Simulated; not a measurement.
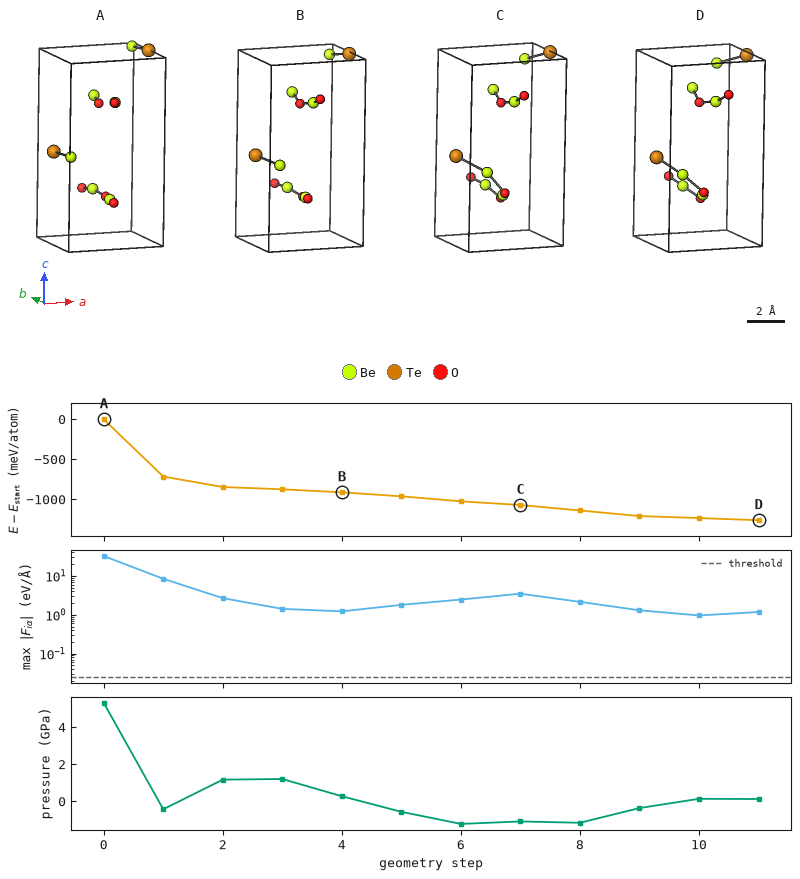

Frames of a relaxation of a crystal of Be3TeO2 (a generated structure, set up in P1) (coarse preliminary run), marked on the history of the run. Style: ball-and-stick. Shown: the cell of the calculation, slightly off an axis.

The calculation used DFT PBE, scalar-relativistic, plane waves, PAW. (plane-wave cutoff 420 eV; k-point mesh 4 × 4 × 2; occupations gaussian; smearing width 0.2 eV; no spin polarisation; cell and atoms relaxed; force threshold 0.025 eV/Å; at most 60 steps)

### Describe the path.

The run was cut off at its time limit before the relaxation converged, so the last structure is only a point on the way. A Be atom moves most relative to the cell: 1.13 Å along [3 0 −2]. Largest moves by element: Be 1.13 Å, O 0.96 Å, Te 0.83 Å. The drawn cell changes as follows: a 5.457 → 5.292 Å (−3.0 %), b 5.668 → 5.278 Å (−6.9 %), c 10.542 → 10.343 Å (−1.9 %), α 92.4° → 89.3°, β 89.4° → 88.0°, γ 89.9° → 96.9°; the volume changes by −12.0 %. Among the contacts that change: Be–O 3.607 → 1.534 Å, Be–O 3.530 → 1.530 Å, Be–Te 3.880 → 2.931 Å, Be–O 1.069 → 1.483 Å. New bonds form: Be–O (1.79 → 1.39 Å), Be–O (1.89 → 1.51 Å), Be–O (3.53 → 1.53 Å), Be–O (3.61 → 1.53 Å). Among the angles between lasting bonds that change: Be–O–Be 150.6° → 122.6°, Be–O–Be 165.2° → 139.7°, O–Be–O 158.5° → 162.8°. The space group stays P1 (No. 1). The energy falls by 1259 meV per atom in 11 geometry steps. The largest force component goes from 32 to 1.2 eV/Å. Pressure: 5.31 GPa at the start and 0.13 GPa at the end. From step 0 to 4: a Be atom moves most (0.72 Å), volume −7.7 %, energy −911 meV per atom. From step 4 to 7: a Be atom moves most (0.57 Å), volume −0.5 %, energy −158 meV per atom. From step 7 to 11: a Te atom moves most (0.51 Å), volume −4.2 %, energy −190 meV per atom.

```json
{"step": "0", "E − E(0), meV/atom": "0.00", "largest force component, eV/Å": "32.3942", "pressure, GPa": "5.31", "volume, Å³/atom": "27.144"}
{"step": "1", "E − E(0), meV/atom": "-713.81", "largest force component, eV/Å": "8.4329", "pressure, GPa": "-0.42", "volume, Å³/atom": "26.013"}
{"step": "2", "E − E(0), meV/atom": "-844.67", "largest force component, eV/Å": "2.6824", "pressure, GPa": "1.18", "volume, Å³/atom": "25.095"}
{"step": "3", "E − E(0), meV/atom": "-872.97", "largest force component, eV/Å": "1.4181", "pressure, GPa": "1.21", "volume, Å³/atom": "24.991"}
{"step": "4", "E − E(0), meV/atom": "-910.94", "largest force component, eV/Å": "1.2275", "pressure, GPa": "0.28", "volume, Å³/atom": "25.057"}
{"step": "5", "E − E(0), meV/atom": "-960.49", "largest force component, eV/Å": "1.7997", "pressure, GPa": "-0.56", "volume, Å³/atom": "25.055"}
{"step": "6", "E − E(0), meV/atom": "-1022.92", "largest force component, eV/Å": "2.4663", "pressure, GPa": "-1.21", "volume, Å³/atom": "25.005"}
{"step": "7", "E − E(0), meV/atom": "-1069.28", "largest force component, eV/Å": "3.4851", "pressure, GPa": "-1.08", "volume, Å³/atom": "24.939"}
{"step": "8", "E − E(0), meV/atom": "-1137.42", "largest force component, eV/Å": "2.1545", "pressure, GPa": "-1.15", "volume, Å³/atom": "24.897"}
{"step": "9", "E − E(0), meV/atom": "-1206.96", "largest force component, eV/Å": "1.3054", "pressure, GPa": "-0.36", "volume, Å³/atom": "24.625"}
{"step": "10", "E − E(0), meV/atom": "-1231.90", "largest force component, eV/Å": "0.9614", "pressure, GPa": "0.14", "volume, Å³/atom": "24.241"}
{"step": "11", "E − E(0), meV/atom": "-1258.88", "largest force component, eV/Å": "1.1801", "pressure, GPa": "0.13", "volume, Å³/atom": "23.884"}
```

The PBE cell relaxation behind this (12 atoms in its input) was stopped at its time limit after 4.8 min of wall time on one thread of Arm Neoverse V2, with a peak memory of 0.57 GiB. Launch command: `dft run input.yaml --threads 1 --pin off --max-ram 2048MiB --backend cpu --events-out ev --progress --plain --runs-dir out`. The host was shared, and the program was a development build.
